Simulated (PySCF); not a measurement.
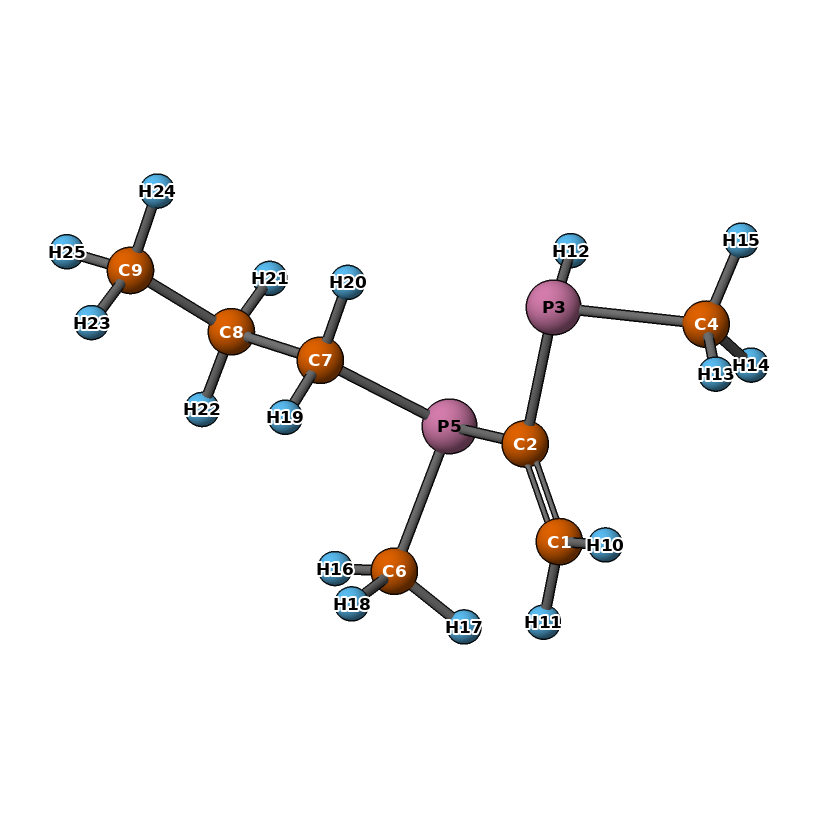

The questions are on isotropic NMR shieldings of the H atoms. The computed structure is the end point of a GFN2-xTB optimisation. No frequency run is at hand to confirm it as a minimum. Method: GIAO PBE0/pcSseg-1 NMR shielding, non-relativistic, gas phase (PySCF 2.14.0).

List the isotropic NMR shieldings of the H atoms.

```
atom  σ (ppm)
 H10    26.00
 H11    25.82
 H12    27.82
 H13    30.39
 H14    30.14
 H15    30.63
 H16    30.42
 H17    30.34
 H18    30.76
 H19    30.65
 H20    29.85
 H21    30.32
 H22    30.40
 H23    30.75
 H24    30.70
 H25    30.38
```

The geometry is semi-empirical. Around P such bond lengths and angles can be off by a tenth of an ångström or more and by several degrees, and values that hang on the shape move with them.

The PBE0/pcSseg-1 NMR shielding run behind this (25 atoms in its input) took 42 s of wall time on one thread (processor not recorded).
